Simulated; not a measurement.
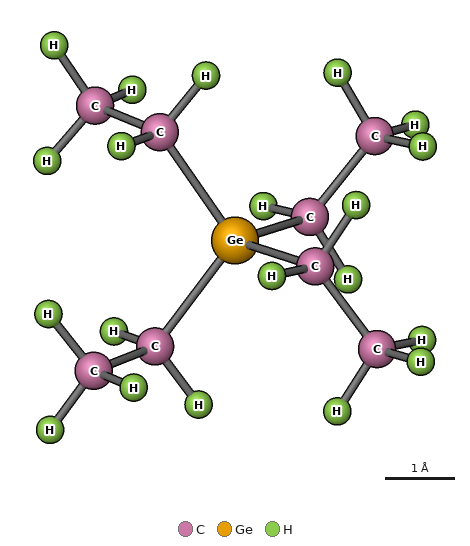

Figure 1. The input geometry (ball-and-stick view, seen at a tilt). Sticks mark near contacts. Bond lengths as drawn: C–C 1.52 Å, C–Ge 1.97 Å and C–H 1.09 Å.

**Run report: C₈H₂₀Ge, single-point calculation**

- system: C₈H₂₀Ge, SMILES C[CH2][Ge]([CH2]C)([CH2]C)[CH2]C
- method: RKS revPBE0/def2-TZVPPP

The geometry comes from this level: PBE0-D4/def2-TZVP.

### Input
```yaml
crystal:
  periodic: [false, false, false]
  atoms:
    - {symbol: C, position_ang: [0.175442, 0.924971, -2.775400]}
    - {symbol: C, position_ang: [0.446235, 1.365758, -1.343230]}
    - {symbol: Ge, position_ang: [-0.004194, -0.000347, 0.000850]}
    - {symbol: C, position_ang: [-1.919088, -0.441267, -0.119464]}
    - {symbol: C, position_ang: [-2.835946, 0.751142, 0.117670]}
    - {symbol: C, position_ang: [0.402446, 0.700931, 1.794856]}
    - {symbol: C, position_ang: [0.095173, -0.280733, 2.917633]}
    - {symbol: C, position_ang: [1.054285, -1.627124, -0.328990]}
    - {symbol: C, position_ang: [2.558414, -1.400909, -0.257320]}
    - {symbol: H, position_ang: [0.753934, 0.034808, -3.038052]}
    - {symbol: H, position_ang: [0.434369, 1.704166, -3.498285]}
    - {symbol: H, position_ang: [-0.879393, 0.679763, -2.927882]}
    - {symbol: H, position_ang: [-0.121183, 2.271339, -1.106575]}
    - {symbol: H, position_ang: [1.500935, 1.629169, -1.215697]}
    - {symbol: H, position_ang: [-2.103262, -0.876601, -1.106685]}
    - {symbol: H, position_ang: [-2.127954, -1.235787, 0.603835]}
    - {symbol: H, position_ang: [-2.682640, 1.185029, 1.109774]}
    - {symbol: H, position_ang: [-2.658353, 1.546057, -0.612119]}
    - {symbol: H, position_ang: [-3.891971, 0.474980, 0.044873]}
    - {symbol: H, position_ang: [-0.162870, 1.628330, 1.930438]}
    - {symbol: H, position_ang: [1.458880, 0.986668, 1.813335]}
    - {symbol: H, position_ang: [0.670297, -1.204912, 2.812010]}
    - {symbol: H, position_ang: [0.331100, 0.136708, 3.900909]}
    - {symbol: H, position_ang: [-0.962285, -0.559425, 2.929693]}
    - {symbol: H, position_ang: [0.771573, -2.019792, -1.310784]}
    - {symbol: H, position_ang: [0.744883, -2.383974, 0.398658]}
    - {symbol: H, position_ang: [2.862828, -1.031537, 0.726005]}
    - {symbol: H, position_ang: [3.119148, -2.321255, -0.445180]}
    - {symbol: H, position_ang: [2.889602, -0.664052, -0.994477]}
basis:
  gaussian: {orbitals: def2-TZVPPP, final_grid: {core_spheres: 20, valence_spheres: 16, degree: 47}}
hamiltonian: {xc: {name: revPBE0}}
scf: {lower_state_search: light}
```

Launch command:
```bash
dft run in.yaml --threads 4 --pin off --events-out ev --progress --plain --max-ram 46080MiB --backend cpu
```

### What the program printed
```
Error: [file] can't be read: No such file or directory (os error 2)
```

### What the run reported

| quantity | value |
| --- | --- |
| outcome | refused by the program |
| hardware | 4 CPU threads, shared host |

### What went wrong

The input was spoiled on purpose: basis. The program refused the input: “[file] can't be read: No such file or directory (os error 2)”

Run time: the run behind this (29 atoms in its input) lasted 0.05 s of wall time on 4 threads of AMD EPYC 7R13. The machine was shared with other jobs. The program was a development build.
